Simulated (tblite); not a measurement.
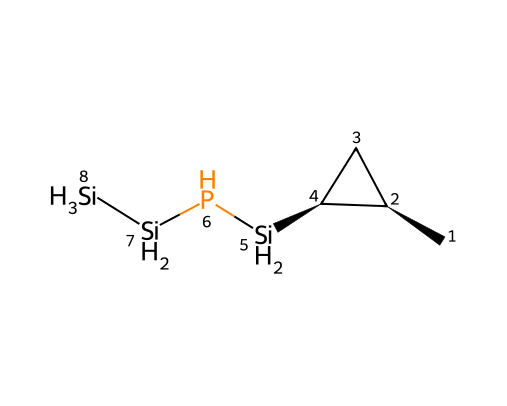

Skeletal drawing with numbered atoms; wedges and dashes mark any stereocentres. The configuration is that of a computed structure (GFN2-xTB).

> Assign CIP descriptors.

C2: R; C4: S.

The GFN2-xTB harmonic vibrations run behind this (23 atoms in its input) took 5.5 s (wall time) on one thread of Intel Xeon at 2.5 GHz, with a peak memory of 0.18 GiB. The host was shared with other jobs, which can slow a run.
